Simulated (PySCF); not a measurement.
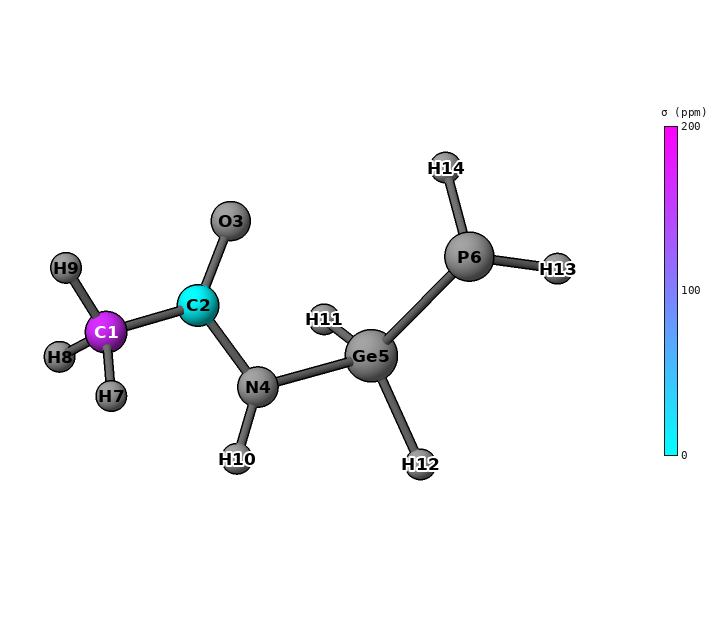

Atoms are coloured by their isotropic NMR shieldings (C only, the others grey). Geometry: a frame of a GFN2-xTB molecular-dynamics simulation, not a minimum. Properties computed with GIAO PBE0/pcSseg-1 NMR shielding, non-relativistic, gas phase (PySCF 2.14.0).

Give the isotropic NMR shieldings of the C atoms atom by atom.

| atom | σ (ppm) |
| --- | --- |
| C1 | 166.2 |
| C2 | 4.5 |

The PBE0/pcSseg-1 NMR shielding run behind this (14 atoms in its input) took 56 s of wall time on one thread (processor not recorded).
